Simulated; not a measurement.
# SrSi6: a trial structure relaxed, part 2 of 3

Where does this trial cell of SrSi6 go when cell and atoms are let free?

DFT PBE, scalar-relativistic, plane waves, PAW. Earlier steps stand in the parts before.

## 3. A loose first relaxation

The input, input.yaml:

```yaml
crystal:
  lattice:
    - [0.0, 4.2480535, 4.2480535]
    - [4.2480535, 0.0, 4.2480535]
    - [4.2480535, 4.2480535, 0.0]
  atoms:
    - { symbol: Sr, position: [0.5, 0.5, 0.5] }
    - { symbol: Si, position: [0.84272435, 0.15727565, 0.15727565] }
    - { symbol: Si, position: [0.15727565, 0.84272435, 0.84272435] }
    - { symbol: Si, position: [0.15727565, 0.84272435, 0.15727565] }
    - { symbol: Si, position: [0.84272435, 0.15727565, 0.84272435] }
    - { symbol: Si, position: [0.15727565, 0.15727565, 0.84272435] }
    - { symbol: Si, position: [0.84272435, 0.84272435, 0.15727565] }
basis:
  ecutwfc: 420
kpoints:
  mp_grid: { grid: [4, 4, 4] }
hamiltonian:
  xc: pbe
scf:
  occupations: { method: gaussian, width: 0.1 }
  lower_state_search: "off"
output:
  forces: true
  stress: true
  eigenvalues: true
relax:
  adjacent_minimum: "off"
  f_tol: 0.04
  max_steps: 70
  cell: { stress_tol: 0.4 }
```

Started as:

```bash
> dft run input.yaml --threads 1 --pin off --max-ram 2048MiB --backend cpu --events-out ev --progress --plain --runs-dir out
```

The log of the run:

```text
Warning: RAYON_NUM_THREADS=1 ignored (pool sized by the plan → 1); use --threads N
Engine: dft, aarch64-unknown-linux-gnu
[... 4 set-up lines as earlier in the session ...]
  parameter kappa = 0.804
  parameter beta = 0.06672455060314922
  exchange = pbe_x(kappa = kappa, mu = beta*pi^2/3)
  correlation = pbe_c(beta = beta)
Crystal: 7 atoms, lattice volume = 153.320 Å³
Basis set: ecut = 420 eV, 2975 PW (Γ), exchange–correlation on 90×90×90 points (8 copies of the dense FFT grid, shifted against one another)
Bands: 24, of which v1, the nominal top of the filled ones, is band 17 counted from 1 (16 counted from 0)
[... 2 set-up lines as earlier in the session ...]
k-points: 8 of 64
Non-local potential: Sr, projectors of the file, l = 0: 3, l = 1: 2, l = 2: 2
Non-local potential: Si, projectors of the file, l = 0: 2, l = 1: 2, l = 2: 2
PAW form: soft (Blöchl's): semilocal exchange-correlation on the pseudo side does not see the compensation charge
PAW one-centre angular grid: Sr, 110 points (default); XC on 64 Gauss nodes
PAW one-centre angular grid: Si, 110 points (default); XC on 64 Gauss nodes
Initial density: superposition of atomic densities (neutral atoms: chi_scale 0, normalization atom), corrected by the library's trained network
Initial wavefunctions: pseudopotential atomic-orbital guess
Functional: x = pbe(κ = 0.804, μ = 0.2195149727645171), c = pbe(β = 0.06672455060314922)
SCF iter   1: F=—  HF=-7334.205721 eV  |F-HF|=—  |Δ(HF+E_count)|=         —  Δρ=1.37e-2  dr2=2.53e-1  ethr=1.77e-3  ⟨swp⟩=9.5  Hψ=1345  notcnv=0
preconditioner: auto → Resta (q_TF=auto, 2.123 Å⁻¹)  ε∞=3.9  [insulator: Δε(μ)=0.884 eV  Ē_g=9.656 eV  σ=0.100 eV  W_gap=1.00  n_scr=26 (ndim 8)  ℏωp=16.4 eV  f_vac=0.026  D(μ)=0.00/eV (n_scr^D=0)  ε∞_Penn≈3.9]
SCF iter   2: F=—  HF=-7334.156460 eV  |F-HF|=—  |Δ(HF+E_count)|=   4.93e-2  Δρ=7.07e-3  dr2=5.21e-2  ethr=7.45e-4  ⟨swp⟩=2.1  Hψ=329  notcnv=0  defer=5
SCF iter   3: F=—  HF=-7334.150374 eV  |F-HF|=—  |Δ(HF+E_count)|=   6.09e-3  Δρ=1.44e-3  dr2=2.90e-3  ethr=1.53e-4  ⟨swp⟩=2.8  Hψ=322  notcnv=0  defer=5
SCF iter   4: F=—  HF=-7334.150839 eV  |F-HF|=—  |Δ(HF+E_count)|=   4.65e-4  Δρ=2.77e-4  dr2=1.11e-4  ethr=8.53e-6  ⟨swp⟩=2.1  Hψ=271  notcnv=0  defer=5
SCF iter   5: F=—  HF=-7334.151006 eV  |F-HF|=—  |Δ(HF+E_count)|=   1.67e-4  Δρ=5.45e-5  dr2=8.32e-6  ethr=3.26e-7  ⟨swp⟩=2.0  Hψ=272  notcnv=0  defer=5
SCF iter   6: F=—  HF=-7334.151076 eV  |F-HF|=—  |Δ(HF+E_count)|=   6.98e-5  Δρ=1.45e-5  dr2=6.90e-7  ethr=2.45e-8  ⟨swp⟩=2.0  Hψ=277  notcnv=0  defer=6
SCF iter   7: F=-7334.151079 eV  HF=-7334.151079 eV  |F-HF|=8.02e-8  |Δ(HF+E_count)|=   2.48e-6  Δρ=3.08e-6  dr2=2.56e-8  ethr=2.94e-10  ⟨swp⟩=12.8  Hψ=1227  notcnv=0
SCF 1 converged in 7 iterations: F = -7334.151079 eV  dr2 = 2.56e-8
relax step   1: F+E_penalty+E_count = -7334.15107876 eV  Δ(F+E_penalty+E_count) = +0.000e0 eV  max|allowed force component| = 2.432e1 eV/Å  Δτ_max = 0.0000 Å  P = +80.220 GPa  Ω = 153.320 Å³  (7 SCF iters, dr2 threshold 1.00e-7 eV, accepted)
Crystal: 7 atoms, lattice volume = 176.747 Å³
Basis set: ecut = 420 eV, 3479 PW (Γ), exchange–correlation on 90×90×90 points (8 copies of the dense FFT grid, shifted against one another)
Initial density: handed on by an earlier stage of this run
Initial wavefunctions: those handed on with the density
SCF iter   1: F=—  HF=-7354.224583 eV  |F-HF|=—  |Δ(HF+E_count)|=         —  Δρ=4.05e-2  dr2=9.22e0  ethr=3.10e-3  ⟨swp⟩=8.0  Hψ=1068  notcnv=0
preconditioner: auto → Resta (q_TF=auto, 2.073 Å⁻¹)  ε∞=5.1  [insulator: Δε(μ)=0.482 eV  Ē_g=7.004 eV  σ=0.100 eV  W_gap=1.00  n_scr=26 (ndim 8)  ℏωp=14.2 eV  f_vac=0.072  D(μ)=0.01/eV (n_scr^D=0)  ε∞_Penn≈5.1]
SCF iter   2: F=—  HF=-7351.776491 eV  |F-HF|=—  |Δ(HF+E_count)|=    2.45e0  Δρ=1.26e-2  dr2=7.33e-1  ethr=3.10e-3  ⟨swp⟩=3.8  Hψ=455  notcnv=0  defer=15
SCF iter   3: F=—  HF=-7351.555079 eV  |F-HF|=—  |Δ(HF+E_count)|=   2.21e-1  Δρ=2.69e-3  dr2=2.57e-2  ethr=2.16e-3  ⟨swp⟩=2.8  Hψ=341  notcnv=0  defer=15
SCF iter   4: F=—  HF=-7351.548744 eV  |F-HF|=—  |Δ(HF+E_count)|=   6.33e-3  Δρ=5.80e-4  dr2=1.49e-3  ethr=7.57e-5  ⟨swp⟩=2.0  Hψ=297  notcnv=0  defer=15
SCF iter   5: F=—  HF=-7351.549644 eV  |F-HF|=—  |Δ(HF+E_count)|=   9.01e-4  Δρ=2.14e-4  dr2=1.85e-4  ethr=4.39e-6  ⟨swp⟩=2.0  Hψ=271  notcnv=0  defer=15
SCF iter   6: F=—  HF=-7351.550011 eV  |F-HF|=—  |Δ(HF+E_count)|=   3.67e-4  Δρ=5.63e-5  dr2=9.62e-6  ethr=5.43e-7  ⟨swp⟩=2.0  Hψ=284  notcnv=0  defer=15
SCF iter   7: F=-7351.550045 eV  HF=-7351.550044 eV  |F-HF|=1.07e-6  |Δ(HF+E_count)|=   3.32e-5  Δρ=1.04e-5  dr2=3.21e-7  ethr=2.06e-9  ⟨swp⟩=15.0  Hψ=1354  notcnv=0
SCF 2 converged in 7 iterations: F = -7351.550045 eV  dr2 = 3.21e-7
relax step   2: F+E_penalty+E_count = -7351.55004535 eV  Δ(F+E_penalty+E_count) = -1.740e1 eV  max|allowed force component| = 6.882e0 eV/Å  Δτ_max = 0.1139 Å  P = +28.433 GPa  Ω = 176.747 Å³  energy of the carried Pulay correction = -3.094e-3 eV  (7 SCF iters, dr2 threshold 7.00e-7 eV, accepted)
Crystal: 7 atoms, lattice volume = 202.686 Å³
Basis set: ecut = 420 eV, 3839 PW (Γ), exchange–correlation on 90×90×90 points (8 copies of the dense FFT grid, shifted against one another)
iter 1 solved again at ethr=2.70e-3 eV; its pass at ethr=3.10e-3 eV (dr2=9.18e-1 eV) is discarded
SCF iter   1: F=—  HF=-7355.412995 eV  |F-HF|=—  |Δ(HF+E_count)|=         —  Δρ=1.17e-2  dr2=9.30e-1  ethr=2.70e-3  ⟨swp⟩=1.0  Hψ=1182  notcnv=0
preconditioner: auto → Resta (q_TF=auto, 2.026 Å⁻¹)  ε∞=4.6  [insulator: Δε(μ)=1.072 eV  Ē_g=7.043 eV  σ=0.100 eV  W_gap=1.00  n_scr=26 (ndim 8)  ℏωp=13.3 eV  f_vac=0.092  D(μ)=0.00/eV (n_scr^D=0)  ε∞_Penn≈4.6]
SCF iter   2: F=—  HF=-7355.158445 eV  |F-HF|=—  |Δ(HF+E_count)|=   2.55e-1  Δρ=4.60e-3  dr2=1.38e-1  ethr=2.70e-3  ⟨swp⟩=2.5  Hψ=310  notcnv=0
SCF iter   3: F=—  HF=-7355.119603 eV  |F-HF|=—  |Δ(HF+E_count)|=   3.88e-2  Δρ=1.46e-3  dr2=1.55e-2  ethr=4.07e-4  ⟨swp⟩=2.5  Hψ=364  notcnv=0  defer=8
SCF iter   4: F=—  HF=-7355.115331 eV  |F-HF|=—  |Δ(HF+E_count)|=   4.27e-3  Δρ=3.97e-4  dr2=9.64e-4  ethr=4.57e-5  ⟨swp⟩=2.2  Hψ=302  notcnv=0  defer=8
SCF iter   5: F=—  HF=-7355.115729 eV  |F-HF|=—  |Δ(HF+E_count)|=   3.98e-4  Δρ=1.35e-4  dr2=7.33e-5  ethr=2.83e-6  ⟨swp⟩=2.0  Hψ=270  notcnv=0  defer=8
SCF iter   6: F=—  HF=-7355.115881 eV  |F-HF|=—  |Δ(HF+E_count)|=   1.52e-4  Δρ=2.53e-5  dr2=2.48e-6  ethr=2.16e-7  ⟨swp⟩=2.0  Hψ=266  notcnv=0  defer=8
SCF iter   7: F=-7355.115892 eV  HF=-7355.115891 eV  |F-HF|=4.36e-7  |Δ(HF+E_count)|=   1.09e-5  Δρ=6.39e-6  dr2=1.24e-7  ethr=2.06e-9  ⟨swp⟩=12.5  Hψ=1199  notcnv=0
SCF 3 converged in 7 iterations: F = -7355.115892 eV  dr2 = 1.24e-7
relax step   3: F+E_penalty+E_count = -7355.11589191 eV  Δ(F+E_penalty+E_count) = -3.566e0 eV  max|allowed force component| = 3.318e0 eV/Å  Δτ_max = 0.0110 Å  P = +12.824 GPa  Ω = 202.686 Å³  energy of the carried Pulay correction = -6.049e-3 eV  (7 SCF iters, dr2 threshold 7.00e-7 eV, accepted)
Crystal: 7 atoms, lattice volume = 228.843 Å³
Basis set: ecut = 420 eV, 4477 PW (Γ), exchange–correlation on 90×90×90 points (8 copies of the dense FFT grid, shifted against one another)
iter 1 solved again at ethr=1.50e-3 eV; its pass at ethr=3.10e-3 eV (dr2=5.11e-1 eV) is discarded
SCF iter   1: F=—  HF=-7356.781323 eV  |F-HF|=—  |Δ(HF+E_count)|=         —  Δρ=8.20e-3  dr2=5.24e-1  ethr=1.50e-3  ⟨swp⟩=1.0  Hψ=1136  notcnv=0
preconditioner: auto → Resta (q_TF=auto, 1.986 Å⁻¹)  ε∞=4.5  [insulator: Δε(μ)=1.198 eV  Ē_g=6.709 eV  σ=0.100 eV  W_gap=1.00  n_scr=26 (ndim 8)  ℏωp=12.5 eV  f_vac=0.106  D(μ)=0.00/eV (n_scr^D=0)  ε∞_Penn≈4.5]
SCF iter   2: F=—  HF=-7356.638408 eV  |F-HF|=—  |Δ(HF+E_count)|=   1.43e-1  Δρ=3.50e-3  dr2=9.55e-2  ethr=1.50e-3  ⟨swp⟩=2.4  Hψ=306  notcnv=0
SCF iter   3: F=—  HF=-7356.608961 eV  |F-HF|=—  |Δ(HF+E_count)|=   2.94e-2  Δρ=1.07e-3  dr2=1.06e-2  ethr=2.81e-4  ⟨swp⟩=2.6  Hψ=358  notcnv=0
SCF iter   4: F=—  HF=-7356.605897 eV  |F-HF|=—  |Δ(HF+E_count)|=   3.06e-3  Δρ=2.90e-4  dr2=5.66e-4  ethr=3.13e-5  ⟨swp⟩=2.0  Hψ=284  notcnv=0
SCF iter   5: F=—  HF=-7356.606142 eV  |F-HF|=—  |Δ(HF+E_count)|=   2.45e-4  Δρ=9.13e-5  dr2=4.44e-5  ethr=1.67e-6  ⟨swp⟩=2.0  Hψ=279  notcnv=0
SCF iter   6: F=—  HF=-7356.606220 eV  |F-HF|=—  |Δ(HF+E_count)|=   7.75e-5  Δρ=1.68e-5  dr2=1.28e-6  ethr=1.30e-7  ⟨swp⟩=2.0  Hψ=285  notcnv=0
SCF iter   7: F=-7356.606226 eV  HF=-7356.606225 eV  |F-HF|=1.89e-7  |Δ(HF+E_count)|=   5.59e-6  Δρ=4.59e-6  dr2=6.78e-8  ethr=2.06e-9  ⟨swp⟩=9.5  Hψ=1058  notcnv=0
SCF 4 converged in 7 iterations: F = -7356.606226 eV  dr2 = 6.78e-8
relax step   4: F+E_penalty+E_count = -7356.60622564 eV  Δ(F+E_penalty+E_count) = -1.490e0 eV  max|allowed force component| = 8.801e-1 eV/Å  Δτ_max = 0.0166 Å  P = +3.617 GPa  Ω = 228.843 Å³  energy of the carried Pulay correction = -8.630e-3 eV  (7 SCF iters, dr2 threshold 7.00e-7 eV, accepted)
Crystal: 7 atoms, lattice volume = 255.180 Å³
Basis set: ecut = 420 eV, 5029 PW (Γ), exchange–correlation on 90×90×90 points (8 copies of the dense FFT grid, shifted against one another)
iter 1 solved again at ethr=5.24e-4 eV; its pass at ethr=3.10e-3 eV (dr2=1.78e-1 eV) is discarded
SCF iter   1: F=—  HF=-7356.863511 eV  |F-HF|=—  |Δ(HF+E_count)|=         —  Δρ=4.71e-3  dr2=1.83e-1  ethr=5.24e-4  ⟨swp⟩=1.0  Hψ=1143  notcnv=0
preconditioner: auto → Resta (q_TF=auto, 1.950 Å⁻¹)  ε∞=4.3  [insulator: Δε(μ)=1.394 eV  Ē_g=6.524 eV  σ=0.100 eV  W_gap=1.00  n_scr=26 (ndim 8)  ℏωp=11.9 eV  f_vac=0.120  D(μ)=0.00/eV (n_scr^D=0)  ε∞_Penn≈4.3]
SCF iter   2: F=—  HF=-7356.815019 eV  |F-HF|=—  |Δ(HF+E_count)|=   4.85e-2  Δρ=2.42e-3  dr2=5.50e-2  ethr=5.24e-4  ⟨swp⟩=2.0  Hψ=288  notcnv=0
SCF iter   3: F=—  HF=-7356.796094 eV  |F-HF|=—  |Δ(HF+E_count)|=   1.89e-2  Δρ=6.33e-4  dr2=4.21e-3  ethr=1.62e-4  ⟨swp⟩=3.4  Hψ=354  notcnv=0
SCF iter   4: F=—  HF=-7356.794967 eV  |F-HF|=—  |Δ(HF+E_count)|=   1.13e-3  Δρ=2.09e-4  dr2=3.04e-4  ethr=1.24e-5  ⟨swp⟩=2.5  Hψ=277  notcnv=0
SCF iter   5: F=—  HF=-7356.795162 eV  |F-HF|=—  |Δ(HF+E_count)|=   1.95e-4  Δρ=4.48e-5  dr2=1.32e-5  ethr=8.95e-7  ⟨swp⟩=2.2  Hψ=281  notcnv=0
SCF iter   6: F=-7356.795188 eV  HF=-7356.795187 eV  |F-HF|=1.51e-6  |Δ(HF+E_count)|=   2.48e-5  Δρ=1.04e-5  dr2=5.69e-7  ethr=2.06e-9  ⟨swp⟩=8.0  Hψ=1306  notcnv=0
SCF 5 converged in 6 iterations: F = -7356.795188 eV  dr2 = 5.69e-7
relax step   5: F+E_penalty+E_count = -7356.79518807 eV  Δ(F+E_penalty+E_count) = -1.890e-1 eV  max|allowed force component| = 1.135e-1 eV/Å  Δτ_max = 0.0063 Å  P = -0.724 GPa  Ω = 255.180 Å³  energy of the carried Pulay correction = -1.091e-2 eV  (6 SCF iters, dr2 threshold 7.00e-7 eV, accepted)
Crystal: 7 atoms, lattice volume = 248.371 Å³
Basis set: ecut = 420 eV, 4909 PW (Γ), exchange–correlation on 90×90×90 points (8 copies of the dense FFT grid, shifted against one another)
iter 1 solved again at ethr=2.09e-5 eV; its pass at ethr=3.10e-3 eV (dr2=7.10e-3 eV) is discarded
SCF iter   1: F=—  HF=-7356.811737 eV  |F-HF|=—  |Δ(HF+E_count)|=         —  Δρ=1.01e-3  dr2=7.53e-3  ethr=2.09e-5  ⟨swp⟩=1.8  Hψ=1099  notcnv=0
preconditioner: auto → Resta (q_TF=auto, 1.959 Å⁻¹)  ε∞=4.3  [insulator: Δε(μ)=1.440 eV  Ē_g=6.604 eV  σ=0.100 eV  W_gap=1.00  n_scr=26 (ndim 8)  ℏωp=12.0 eV  f_vac=0.084  D(μ)=0.00/eV (n_scr^D=0)  ε∞_Penn≈4.3]
SCF iter   2: F=—  HF=-7356.809856 eV  |F-HF|=—  |Δ(HF+E_count)|=   1.88e-3  Δρ=5.75e-4  dr2=2.84e-3  ethr=2.09e-5  ⟨swp⟩=1.0  Hψ=192  notcnv=0
SCF iter   3: F=—  HF=-7356.808970 eV  |F-HF|=—  |Δ(HF+E_count)|=   8.86e-4  Δρ=1.46e-4  dr2=1.21e-4  ethr=8.35e-6  ⟨swp⟩=2.8  Hψ=318  notcnv=0
SCF iter   4: F=—  HF=-7356.809073 eV  |F-HF|=—  |Δ(HF+E_count)|=   1.03e-4  Δρ=4.22e-5  dr2=1.55e-5  ethr=3.56e-7  ⟨swp⟩=2.4  Hψ=304  notcnv=0
SCF iter   5: F=—  HF=-7356.809088 eV  |F-HF|=—  |Δ(HF+E_count)|=   1.53e-5  Δρ=1.29e-5  dr2=9.89e-7  ethr=4.56e-8  ⟨swp⟩=2.0  Hψ=264  notcnv=0
SCF iter   6: F=-7356.809091 eV  HF=-7356.809091 eV  |F-HF|=1.27e-7  |Δ(HF+E_count)|=   2.66e-6  Δρ=4.01e-6  dr2=8.62e-8  ethr=2.06e-9  ⟨swp⟩=9.0  Hψ=1044  notcnv=0
SCF 6 converged in 6 iterations: F = -7356.809091 eV  dr2 = 8.62e-8
relax step   6: F+E_penalty+E_count = -7356.80909079 eV  Δ(F+E_penalty+E_count) = -1.390e-2 eV  max|allowed force component| = 3.254e-4 eV/Å  Δτ_max = 0.0059 Å  P = +0.000 GPa  Ω = 248.371 Å³  energy of the carried Pulay correction = -1.035e-2 eV  (6 SCF iters, dr2 threshold 7.00e-7 eV, accepted)
Basis set: ecut = 420 eV, 4909 PW (Γ), exchange–correlation on 96×96×96 points (8 copies of the dense FFT grid, shifted against one another)
Initial wavefunctions: pseudopotential atomic-orbital guess (no wavefunctions were taken with the density)
iter 1 solved again at ethr=6.70e-7 eV; its pass at ethr=3.10e-3 eV (dr2=2.28e-4 eV) is discarded
SCF iter   1: F=—  HF=-7356.900600 eV  |F-HF|=—  |Δ(HF+E_count)|=         —  Δρ=5.69e-4  dr2=1.10e-4  ethr=6.70e-7  ⟨swp⟩=3.5  Hψ=1864  notcnv=0
preconditioner: auto → Resta (q_TF=auto, 1.959 Å⁻¹)  ε∞=4.3  [insulator: Δε(μ)=1.430 eV  Ē_g=6.603 eV  σ=0.100 eV  W_gap=1.00  n_scr=26 (ndim 8)  ℏωp=12.0 eV  f_vac=0.092  D(μ)=0.00/eV (n_scr^D=0)  ε∞_Penn≈4.3]
SCF iter   2: F=—  HF=-7356.901388 eV  |F-HF|=—  |Δ(HF+E_count)|=   7.89e-4  Δρ=3.02e-4  dr2=3.02e-5  ethr=3.23e-7  ⟨swp⟩=2.0  Hψ=288  notcnv=0
SCF iter   3: F=—  HF=-7356.901761 eV  |F-HF|=—  |Δ(HF+E_count)|=   3.73e-4  Δρ=9.53e-6  dr2=2.15e-7  ethr=8.90e-8  ⟨swp⟩=2.0  Hψ=296  notcnv=0
SCF iter   4: F=—  HF=-7356.901698 eV  |F-HF|=—  |Δ(HF+E_count)|=   6.30e-5  Δρ=2.72e-6  dr2=3.61e-8  ethr=6.32e-10  ⟨swp⟩=2.1  Hψ=305  notcnv=0
SCF iter   5: F=—  HF=-7356.901698 eV  |F-HF|=—  |Δ(HF+E_count)|=   2.86e-8  Δρ=6.83e-7  dr2=4.75e-9  ethr=1.06e-10  ⟨swp⟩=2.0  Hψ=260  notcnv=0
SCF iter   6: F=-7356.901698 eV  HF=-7356.901698 eV  |F-HF|=3.08e-10  |Δ(HF+E_count)|=   5.94e-9  Δρ=1.62e-7  dr2=1.50e-10  ethr=1.32e-11  ⟨swp⟩=7.2  Hψ=819  notcnv=0
SCF 7 converged in 6 iterations: F = -7356.901698 eV  dr2 = 1.50e-10
relax step   7: F+E_penalty+E_count = -7356.90169796 eV  Δ(F+E_penalty+E_count) = -9.261e-2 eV  max|allowed force component| = 8.420e-3 eV/Å  Δτ_max = 0.0000 Å  P = +0.284 GPa  Ω = 248.371 Å³  stress off target by 2.84e-1 GPa  SCF on the basis re-selected at this cell (its energy is not comparable with the rows above)  (6 SCF iters)
basis re-selected at this cell: Δ(F+E_penalty+E_count) = -9.261e-2 eV, ΔP = +0.284 GPa vs the last step (what re-selecting the basis moved, of the pressure what is left beyond the Pulay correction that the steps carried, after the strain that the cell walked since its last selection, with what the two solves' SCF thresholds leave and, on support functions, any second-order correction that the steps lacked; it is no measure of the basis error at this ecutwfc). The dense FFT grid was sized anew with the basis: this SCF ran on 48×48×48 points, the steps before it on 45×45×45, so part of this shift can come from that change (see relax.cell in the input reference). This SCF's stress stands 2.84e-1 GPa from its target on what of the cell is left free (relax.cell.stress_tol is 4.00e-1 GPa) and its largest allowed force component is 8.42e-3 eV/Å (relax.f_tol is 4.00e-2 eV/Å): within both
SCF converged after 6 iterations
Free energy (F): -7356.901698 eV
Harris-Foulkes:  -7356.901698 eV  (|F-HF|=3.08e-10)
Internal energy: -7356.901698 eV  (E = F + TS)
E sigma→0 (E₀):  -7356.901698 eV
Fermi energy:    2.819549 eV
--- Per-component energies (eV) ---
  E_band       = -196.827063
  E_kinetic    = 476.970056
  E_local      = -1386.156712  (includes V_loc(G=0)·N_el)
  E_nonlocal   = 359.593991
  E_hartree    = 420.871677
  E_xc         = -500.191131
  E_vxc        = -435.935953  (∫ρ·V_xc dr)
  E_paw        = -5768.801390  (= ΣΔE_a)
  E_vpaw       = -53.041673  (= ΣTr[D̂ρ^β])
  E_aug_tail   = 0.000041  (compensation charges beyond the density's cutoff)
  E_ewald      = -959.188230
  E_smearing   = -0.000000  (= −TS)
  E_closure    = 0.000000  (closes the sum)
  Σ components = -7356.901698   (vs F -7356.901698, Δ=0.00e0)
--- Forces (eV/Å), atoms counted from 1 ---
  atom   1  Sr     0.00000000     0.00000000     0.00000000
  atom   2  Si    -0.00842013     0.00000000    -0.00000000
  atom   3  Si     0.00842013     0.00000000     0.00000000
  atom   4  Si    -0.00000000    -0.00842013    -0.00000000
  atom   5  Si     0.00000000     0.00842013    -0.00000000
  atom   6  Si    -0.00000000    -0.00000000    -0.00842013
  atom   7  Si     0.00000000     0.00000000     0.00842013
  max |Σ_I F_I| component: 6.48e-17 eV/Å
--- Stress (GPa, compression-positive) ---
        0.284048       0.000000       0.000000
        0.000000       0.284048       0.000000
        0.000000       0.000000       0.284048
  P = ⅓ Tr σ = 0.2840 GPa (2.840 kbar)
--- Band table (eV; the first three rows and the last of 8) ---
  k-point 0: bands = ["-32.5806", "-14.6073", "-14.6073", "-14.6073", "-9.3650", "-4.9451", "-4.9451", "-4.9451", "-1.3982", "-1.3982", "-1.1720", "-0.0653", "-0.0653", "-0.0653", "1.7809", "1.7809", "1.7809", "4.8998", "4.8998", "4.8998", "5.9628", "6.0013", "6.0717", "6.0717"]
  k-point 1: bands = ["-32.5806", "-14.6079", "-14.6073", "-14.6073", "-9.3458", "-5.0728", "-4.9691", "-4.9691", "-1.3586", "-1.3586", "-0.8172", "0.0202", "0.0655", "0.0655", "1.3942", "1.8242", "1.8242", "4.1107", "4.1107", "4.7661", "4.9715", "6.0282", "6.0282", "6.4266"]
  k-point 2: bands = ["-32.5806", "-14.6086", "-14.6073", "-14.6073", "-9.3262", "-5.1903", "-4.9925", "-4.9925", "-1.3252", "-1.3252", "-0.4609", "0.2346", "0.2346", "0.3722", "0.7839", "1.8565", "1.8565", "3.5375", "3.5375", "4.0388", "5.0513", "6.4262", "6.4262", "6.4488"]
  k-point 7: bands = ["-32.5806", "-14.6078", "-14.6078", "-14.6077", "-9.3220", "-5.0634", "-5.0634", "-5.0578", "-1.7595", "-1.2788", "-0.1504", "0.1029", "0.1029", "0.4275", "1.5227", "2.0424", "2.0424", "4.0252", "4.0252", "4.2161", "4.7946", "4.7946", "5.2394", "5.5597"]
--- Relaxed structure (6 steps of the walk, 6 accepted, 1 SCFs on fresh bases) ---
  F+E_penalty+E_count = -7356.90169796 eV   max|allowed force component| = 8.420e-3 eV/Å   (the final SCF, on the basis selected at the relaxed cell)
  cell:  # Å, volume = 248.3709 Å³
    - [-2.579532108293775e-33, 4.989115329279097, 4.989115329279096]
    - [4.989115329279096, -7.069828529238804e-34, 4.989115329279096]
    - [4.989115329279096, 4.989115329279097, -1.1464587074015083e-34]
  atoms:
    - { symbol: Sr, position: [0.5, 0.5, 0.5] }
    - { symbol: Si, position: [0.8261305691817847, 0.17386943081821526, 0.17386943081821526] }
    - { symbol: Si, position: [0.17386943081821526, 0.8261305691817847, 0.8261305691817848] }
    - { symbol: Si, position: [0.17386943081821526, 0.8261305691817847, 0.17386943081821526] }
    - { symbol: Si, position: [0.8261305691817847, 0.17386943081821526, 0.8261305691817848] }
    - { symbol: Si, position: [0.1738694308182152, 0.1738694308182152, 0.8261305691817848] }
    - { symbol: Si, position: [0.8261305691817847, 0.8261305691817847, 0.17386943081821526] }
```

It took 19 s on 1 thread of Arm Neoverse V1, shared host; peak memory 0.43 GiB.

Step by step:

```
step  energy from step 1 (eV/cell)  largest force component (eV/Å)  pressure (GPa)  volume (Å³)
   1                        0.0000                         24.3244           80.22       153.32
   2                      -17.3990                          6.8821           28.43       176.75
   3                      -20.9648                          3.3182           12.82       202.69
   4                      -22.4551                          0.8801            3.62       228.84
   5                      -22.6441                          0.1135           -0.72       255.18
   6                      -22.6580                          0.0003            0.00       248.37
   7                      -22.7506                          0.0084            0.28       248.37
```

Step 1 is the start. Step 7 repeats the geometry before it on a plane-wave basis chosen anew for that cell, so its energy need not be comparable with the rows above.

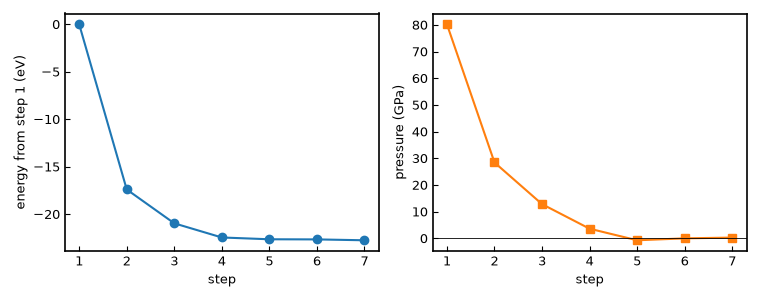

Energy and pressure along the relaxation.

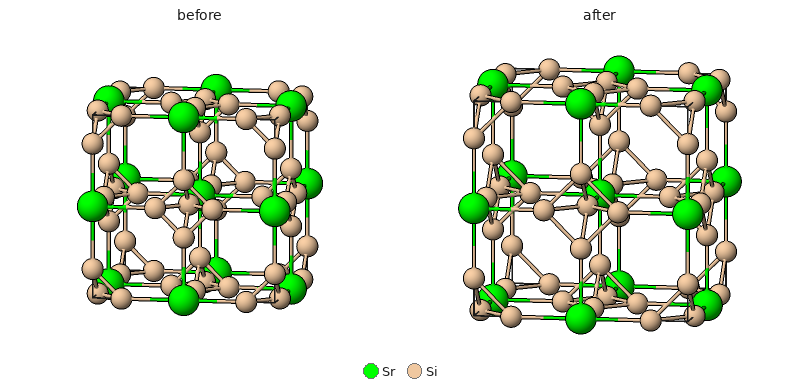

Before and after, at one scale.

Lengths and angles in the start's conventional setting:

|  | before | after | change |
| --- | --- | --- | --- |
| a (Å) | 8.496 | 9.978 | +17.4 % |
| b (Å) | 8.496 | 9.978 | +17.4 % |
| c (Å) | 8.496 | 9.978 | +17.4 % |
| volume (Å³/atom) | 21.90 | 35.48 | +62.0 % |
| shortest distance (Å) | 1.890 | 2.454 | +29.8 % |
| space group (0.01 Å) | Fm-3m | Fm-3m | same |

The run keeps the 48 symmetry operations of the start, so it could not have lowered the symmetry.

[end of part 2 of 3]
